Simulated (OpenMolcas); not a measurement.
**Run report: AlH$_{3}$ (charge −1), single-point calculation (part 1 of 2)**

The run: single-point calculation of AlH$_{3}$, charge −1, multiplicity 2. Method and program: HF/3-21G, ROHF (OpenMolcas 26.06).

A bond length was changed on purpose from its optimised value.

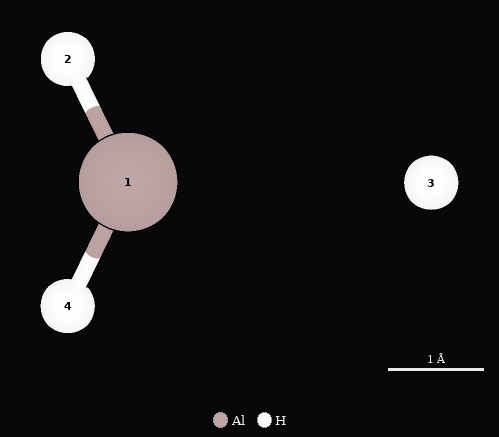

The structure (ball-and-stick view, seen on its broad side; atoms are numbered from 1 in the order of the input). Sticks mark near contacts. Bond lengths as drawn: Al–H 1.68 Å.

**Key numbers**

| quantity | value |
| --- | --- |
| outcome | converged |
| total energy | −242.176230 hartree |
| basis functions | 19 |
| hardware | 1 thread of Intel Xeon @ 2.50GHz (Skylake/Cascade Lake), 32 GiB of memory available, shared host |
| wall time | 3.9 s |
| peak memory | 0.37 GiB |

**Input**
```
&GATEWAY
  BasLib
  $CurrDir
  Coord
  coord.xyz
  Basis
  3-21G
  Group
  NoSym

&SEWARD

&SCF
  UHF
  Charge
  -1
  Spin
  2
  PrOrbitals
  1 1

&RASSCF
  FileOrb
  $Project.UnaOrb
  Spin
  2
  Nactel
  1 0 0
  Inactive
  8
  Ras2
  1
  OutOrbitals
  Canonical
  OrbListing
  Nothing
```

**File coord.xyz**
```
4

Al     1.027961     1.594532    -0.665011
H      1.660941     1.893252     0.866689
H     -1.350110    -0.683860     0.050500
H      2.228271     0.613622    -1.325441
```

Run as:
```bash
export MOLCAS_MEM=1860
pymolcas step1.inp > step1.log
```

**Log**
```
--- Start Module: gateway ---

                                              &GATEWAY

                       available to each process: 1.9 GB of memory, 1 thread

 Basis Set     1 Label: AL.3-21G
 Basis set is read from library:.
 basistype.tbl is not found

 Basis Set     2 Label: H.3-21G
 Basis set is read from library:.
 basistype.tbl is not found

++    Symmetry information:
      ---------------------

                    Character Table for C1

                             E
                    a        1  x, y, xy, Rz, z, xz, Ry, yz, Rx, I
--

++    Basis set information:
      ----------------------

      Basis set label: AL.3-21G.........

      Electronic valence basis set:
      ------------------
      Associated Effective Charge  13.000000 au
      Associated Actual Charge     13.000000 au
      Nuclear Model: Point charge

      Shell  nPrim  nBasis  Cartesian Spherical Contaminant
         s       9       4        X
         p       6       3        X

      Basis set label: H.3-21G.........

      Electronic valence basis set:
      ------------------
      Associated Effective Charge   1.000000 au
      Associated Actual Charge      1.000000 au
      Nuclear Model: Point charge

      Shell  nPrim  nBasis  Cartesian Spherical Contaminant
         s       3       2        X
--

++    Molecular structure info:
      -------------------------

                    ************************************************
                    **** Cartesian Coordinates / bohr, angstrom ****
                    ************************************************

     Center  Label                x              y              z                     x              y              z
        1      AL1              1.942565       3.013229      -1.256689              1.027961       1.594532      -0.665011
        2      H2               3.138724       3.577728       1.637805              1.660941       1.893252       0.866689
        3      H3              -2.551338      -1.292308       0.095431             -1.350110      -0.683860       0.050500
        4      H4               4.210822       1.159578      -2.504720              2.228271       0.613622      -1.325441

                    ***************************************
                    *    InterNuclear Distances / bohr    *
                    ***************************************

               1 AL1           2 H2            3 H3            4 H4
    1 AL1      0.000000
    2 H2       3.182381        0.000000
    3 H3       6.368755        7.646762        0.000000
    4 H4       3.184116        4.915014        7.648486        0.000000

                    *******************************************
                    *    InterNuclear Distances / angstrom    *
                    *******************************************

               1 AL1           2 H2            3 H3            4 H4
    1 AL1      0.000000
    2 H2       1.684043        0.000000
    3 H3       3.370200        4.046492        0.000000
    4 H4       1.684962        2.600913        4.047405        0.000000
--

            Nuclear Potential Energy             10.67394996 au

--- Stop Module: gateway /rc=_RC_ALL_IS_WELL_ ---

--- Start Module: seward ---

                                              &SEWARD

                       available to each process: 1.9 GB of memory, 1 thread

               SEWARD will generate:
                  Multipole Moment integrals up to order  2
                  Kinetic Energy integrals
                  Nuclear Attraction integrals (point charge)
                  One-Electron Hamiltonian integrals
                  Velocity integrals
                  Orbital angular momentum around (  1.9080   2.8253  -1.1560 )
                  Velocity quadrupole around (  1.9080   2.8253  -1.1560 )
                  Two-Electron Repulsion integrals

                   Integrals are discarded if absolute value <: 1.00E-14
                   Integral cutoff threshold is set to       <: 1.00E-16

            Nuclear Potential Energy             10.67394996 au

      Basis set specifications :
      Symmetry species         a
      Basis functions           19

--- Stop Module: seward /rc=_RC_ALL_IS_WELL_ ---

--- Start Module: scf ---

                                                &SCF

                       available to each process: 1.9 GB of memory, 1 thread

++    Input section:
      --------------

      Header of the integral files:

      Cartesian coordinates in angstrom:
      -----------------------------------------------------
      No.  Label        X            Y            Z
      -----------------------------------------------------
       1   AL1        1.02796100   1.59453200  -0.66501100
       2   H2         1.66094100   1.89325200   0.86668900
       3   H3        -1.35011000  -0.68386000   0.05050000
       4   H4         2.22827100   0.61362200  -1.32544100
      -----------------------------------------------------
      Nuclear repulsion energy =   10.67394996
--

++    Orbital specifications:
      -----------------------

      Symmetry species               1
                                     a
      Frozen orbitals                0
      Start temperature = 0.500
      End temperature   = 0.010
      Temperature Factor= 0.460
      Deleted orbitals               0
      Total number of orbitals      19
      Number of basis functions     19
--

      Molecular charge                          -1.000

++    Optimization specifications:
      ----------------------------

      SCF Algorithm: Conventional USCF
      D(i)-D(i-1) density differences are used
      Number of density matrices in core                 5
      Maximum number of NDDO SCF iterations            400
      Maximum number of HF SCF iterations              400
      Threshold for SCF energy change             1.00E-09
      Threshold for density matrix                1.00E-04
      Threshold for Fock matrix                   1.50E-04
      Threshold for linear dependence             1.00E-09
      Threshold at which DIIS is turned on        1.50E-01
      Maximum depth in the DIIS procedure                5
      Maximum depth in the BFGS Hessian update          30
      Threshold at which QNR/C2DIIS is turned on  7.50E-02
      Threshold for Norm(delta) (QNR/C2DIIS)      1.00E-03
      All orbitals punched on: UHFORB
--

      Input vectors read from INPORB
      Orbital file label: *Guess orbitals

++ Convergence information
                               UHF SCF        iterations: Energy and convergence statistics

Iter     Tot. SCF        One-elec.       Two-elec.     Energy      Max Dij or  Max Fij      DNorm      TNorm      AccCon     Time
         Energy          Energy          Energy        Change      Delta Norm                                                in Sec.
   1  -240.740698233  -361.707592663   110.292944470   0.00E+00    1.34E-01*   6.21E-01*    5.64E+00   4.97E+01   None         0.
   2  -240.903174774  -359.986487646   108.409362913  -1.62E-01*   4.64E-02*   2.69E-02*    3.62E+00   4.92E+01   EDIIS        0.
   3  -241.681828430  -360.644404865   108.288626476  -7.79E-01*   8.73E-02*   2.53E-02*    2.69E+00   4.92E+01   EDIIS        0.
   4  -242.036664604  -361.200910693   108.490296130  -3.55E-01*   1.27E-01*   1.91E-02*    1.51E+00   4.93E+01   EDIIS        0.
   5  -242.135322136  -361.371641578   108.562369483  -9.87E-02*   1.19E-01*   1.79E-02*    6.07E-01   4.93E+01   EDIIS        0.
   6  -242.171746752  -361.443414663   108.597717951  -3.64E-02*   1.44E-01*   2.07E-02*    4.14E-01   4.93E+01   EDIIS        0.
   7  -242.176664378  -361.558077574   108.707463237  -4.92E-03*   1.12E-01*   1.65E-02*    1.87E-01   4.93E+01   EDIIS        0.

       Fermi aufbau procedure completed!
      nOcc(alpha)=    9
      nOcc(beta) =    8

   8  -242.179858434  -361.616884682   108.763076289  -3.19E-03*   4.45E-02*   8.08E-02*    1.53E-01   4.94E+01   c2DIIS       0.
   9  -242.184695019  -361.814457522   108.955812544  -4.84E-03*   5.50E-02*   9.54E-03*    2.37E-01   4.94E+01   QNRc2DIIS    0.
  10  -242.185285353  -361.838949863   108.979714550  -5.90E-04*   7.78E-02*   3.80E-03*    7.96E-02   4.94E+01   QNRc2DIIS    0.
  11  -242.185590623  -361.830133305   108.970592723  -3.05E-04*   1.77E-02*   1.40E-03*    1.05E-01   4.94E+01   QNRc2DIIS    0.
  12  -242.185615697  -361.827828628   108.968262971  -2.51E-05*   3.44E-02*   1.43E-03*    1.97E-02   4.94E+01   QNRc2DIIS    0.
  13  -242.185647391  -361.829539669   108.969942319  -3.17E-05*   1.26E-02*   3.12E-04*    3.58E-02   4.94E+01   QNRc2DIIS    0.
  14  -242.185650270  -361.834270239   108.974670009  -2.88E-06*   1.41E-03*   1.38E-04     1.32E-02   4.94E+01   QNRc2DIIS    0.
  15  -242.185650523  -361.834515919   108.974915437  -2.53E-07*   2.18E-03*   8.08E-05     2.43E-03   4.94E+01   QNRc2DIIS    0.
  16  -242.185650717  -361.834815031   108.975214355  -1.95E-07*   2.99E-04    3.24E-05     4.04E-03   4.94E+01   QNRc2DIIS    0.
  17  -242.185650726  -361.834815481   108.975214795  -9.21E-09*   5.71E-04    2.37E-05     4.02E-04   4.94E+01   QNRc2DIIS    0.
  18  -242.185650736  -361.834785778   108.975185083  -9.47E-09*   1.04E-04    4.79E-06     7.03E-04   4.94E+01   QNRc2DIIS    0.
  19  -242.185650736  -361.834785563   108.975184867  -3.94E-10    6.45E-06    9.22E-07     1.59E-04   4.94E+01   QNRc2DIIS    0.

       Convergence after  19 Iterations
--

 *****************************************************************************************************************************
 *                                             SCF/KS-DFT Program, Final results                                             *
 *                                                       Final Results                                                       *
 *****************************************************************************************************************************

::    Total SCF energy                               -242.1856507362
      One-electron energy                            -361.8347855626
      Two-electron energy                             108.9751848668
      Nuclear repulsion energy                         10.6739499596
      Kinetic energy (interpolated)                   242.0218356546
      Virial theorem                                    1.0006768608
      Total spin, S(S+1)                                1.1739946165
      Total spin, S                                     0.6933124555
      Max non-diagonal density matrix element           0.0000024381
      Max non-diagonal Fock matrix element              0.0000002698

      All orbitals with orbital energies smaller than  E(LUMO)+0.5 are printed

++    Molecular orbitals:
      -------------------

      Title: UHF orbitals (alpha)

      Molecular orbitals for symmetry species 1: a

          Orbital            1         2         3         4         5         6         7         8         9        10
          Energy          -57.8230   -4.6306   -2.9359   -2.9321   -2.9294   -0.3224   -0.3070   -0.1829   -0.0516    0.2545
          Occ. No.          1.0000    1.0000    1.0000    1.0000    1.0000    1.0000    1.0000    1.0000    1.0000    0.0000

          Orbital           11        12        13        14        15        16
          Energy            0.3414    0.4109    0.5017    0.5890    0.5907    0.6267
          Occ. No.          0.0000    0.0000    0.0000    0.0000    0.0000    0.0000

--

      All orbitals with orbital energies smaller than  E(LUMO)+0.5 are printed

++    Molecular orbitals:
      -------------------

      Title: UHF orbitals (beta)

      Molecular orbitals for symmetry species 1: a

          Orbital            1         2         3         4         5         6         7         8         9        10
          Energy          -57.8222   -4.6289   -2.9345   -2.9315   -2.9279   -0.3106   -0.1790   -0.0350    0.2184    0.2882
          Occ. No.          1.0000    1.0000    1.0000    1.0000    1.0000    1.0000    1.0000    1.0000    0.0000    0.0000

          Orbital           11        12        13        14        15        16
          Energy            0.3455    0.4109    0.5193    0.5961    0.6089    0.6196
          Occ. No.          0.0000    0.0000    0.0000    0.0000    0.0000    0.0000

--

++    Molecular charges:
      ------------------

      Mulliken charges per centre and basis function type
      ---------------------------------------------------
```
